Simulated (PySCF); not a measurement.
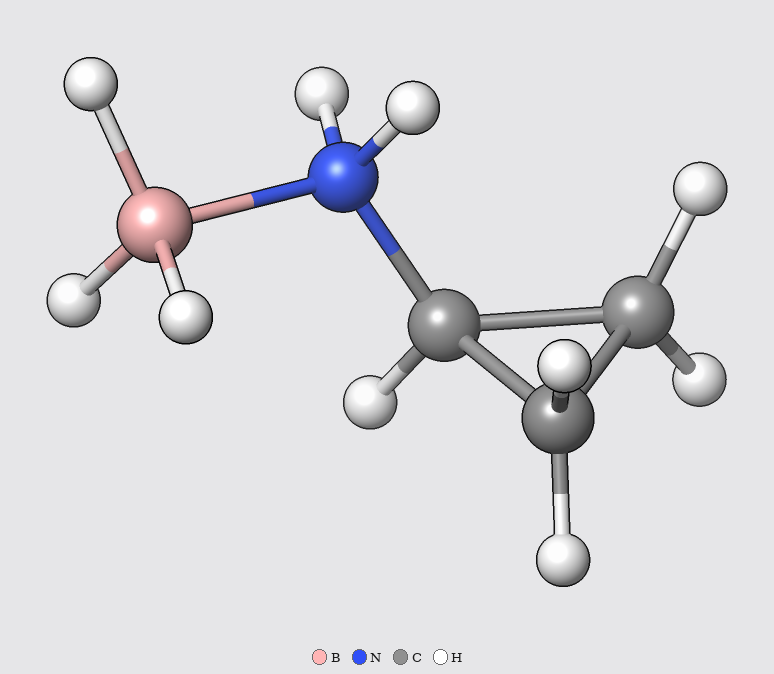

Every bond is drawn as one stick, whatever its order.

Which formula does it have?

Answer. C₃H₁₀BN, 15 atoms: 3 carbon, 10 hydrogen, 1 boron and 1 nitrogen.

Describe its rings.

Answer. Independent rings (smallest set): 1 of 3 members.

Name some functional groups or characteristic bonds that it holds.

Answer. Among them: B–H bond.

What is the point group of this geometry?

Answer. C1.

The parts below concern this one geometry. Atoms keep their numbers from picture to picture. The computed structure is the end point of a PBE0-D3(BJ)/def2-SVP optimisation. No frequency run is at hand to confirm it as a minimum.

## NMR shielding

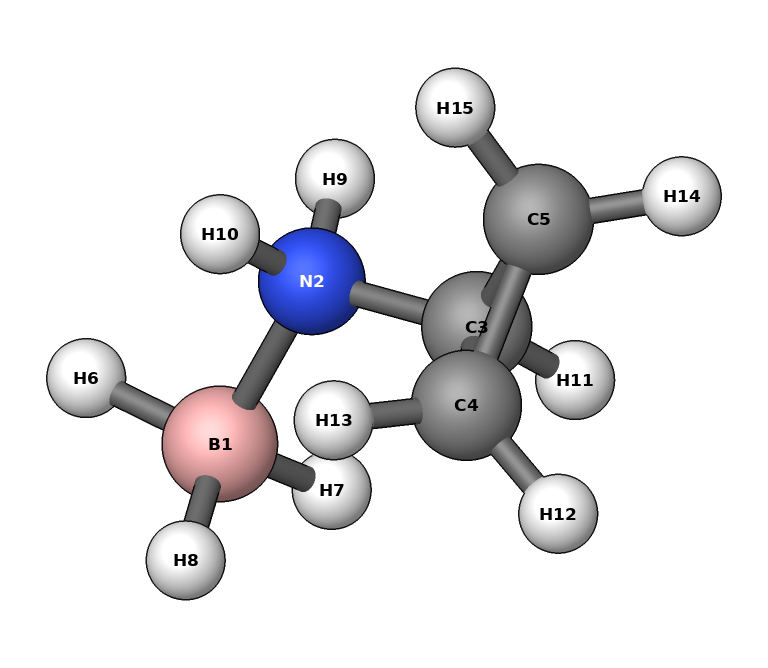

No frequency run is at hand to confirm it as a minimum. Level of theory: GIAO HF/pcSseg-1 NMR shielding, non-relativistic, gas phase (PySCF 2.14.0). Principal shieldings σ11 ≤ σ22 ≤ σ33, span Ω = σ33 − σ11, skew κ = 3(σiso − σ22)/Ω.

Give the shielding tensors of the N atoms.

```json
{"atom": "N2", "σ11": "180.6", "σ22": "221.5", "σ33": "229.1", "σiso": "210.4", "Ω": "48.4", "κ": "−0.69"}
```

Shieldings and span in ppm.

## Ring current

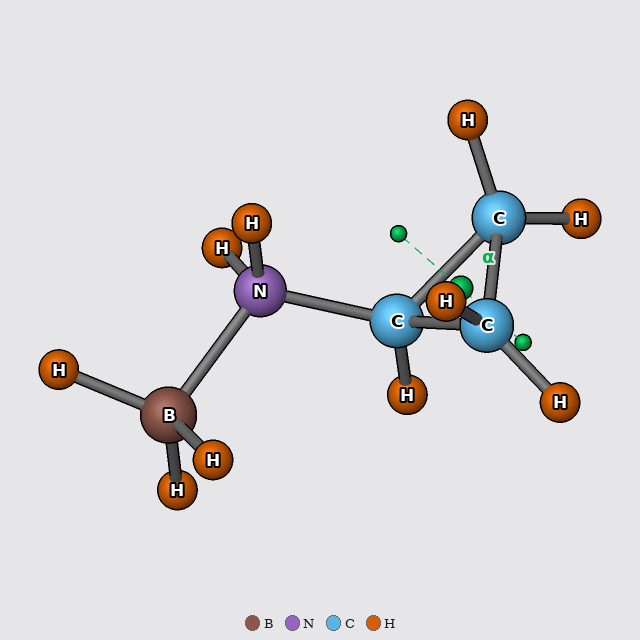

The small points mark where nucleus-independent chemical shifts (NICS) were computed: at the centre of each lettered ring and 1 Å above and below it. No frequency run is at hand to confirm it as a minimum. Method: GIAO B3LYP/pcSseg-1 NMR shielding, non-relativistic, gas phase (PySCF 2.14.0).

Give NICS(0), NICS(1) and the out-of-plane component NICS(1)zz for each ring (means of the two sides).

```
ring  members  NICS(0)  NICS(1)  NICS(1)zz
   α       C3    −40.6     −8.4      −20.8
```

Values in ppm.

## Electronic properties

No frequency run is at hand to confirm it as a minimum. Properties computed with BP86/pcSseg-1, gas phase (PySCF 2.14.0).

Give the dipole moment at this level.

Answer. 5.62 D.

Give the HOMO energy (Kohn–Sham orbital) at this level.

Answer. −6.36 eV.

What is the HOMO–LUMO gap?

Answer. 6.20 eV.

## Core levels

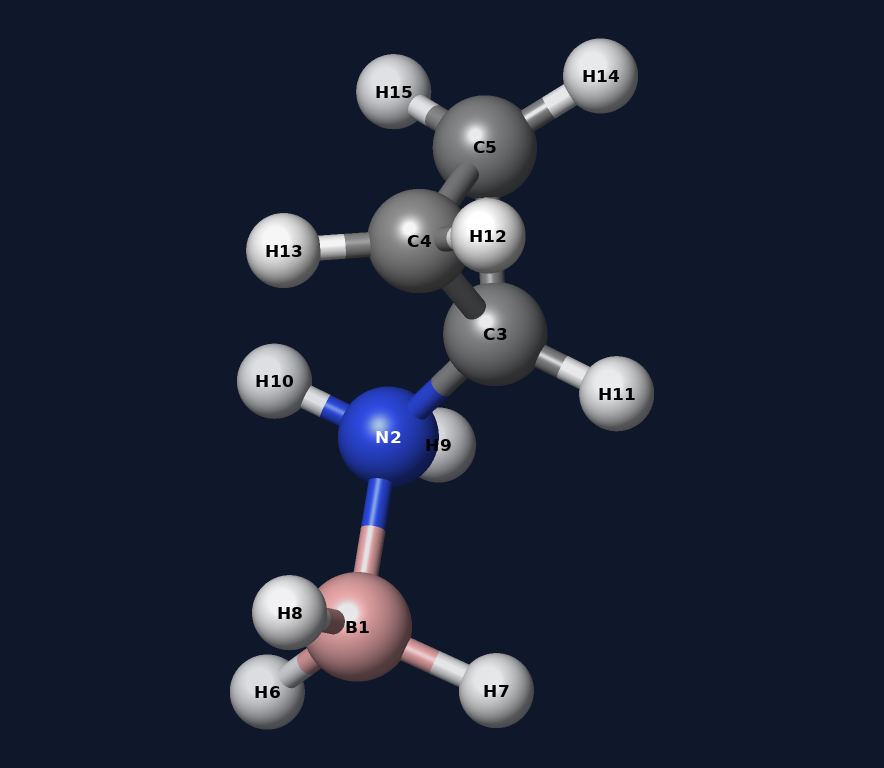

No frequency run is at hand to confirm it as a minimum. Method: delta-SCF UKS PBE, pcX-2 on the ionised atom, pcseg-1 elsewhere, spin-free X2C (PySCF 2.14.0).

Give the core-electron binding energies (to vacuum) of B1 1s, N2 1s, C3 1s, C4 1s.

| atom | level | binding energy (eV) |
| --- | --- | --- |
| B1 | 1s | 192.8 |
| N2 | 1s | 406.6 |
| C3 | 1s | 291.5 |
| C4 | 1s | 290.6 |

Run times: 5 timed runs behind this (inputs of 15 atoms) took 6.9 to 44 s of wall time each (median 24 s), on one thread of Intel Xeon Platinum 8488C. Among them: HF/pcSseg-1 NMR shielding, 6.9 s; B3LYP/pcSseg-1 NMR shielding, 13 s; BP86/pcSseg-1 NMR shielding, 26 s; PBE0-D3(BJ)/def2-SVP geometry optimisation, 44 s. The times give a sense of scale, and aren't a controlled comparison. The hosts were shared with other jobs.
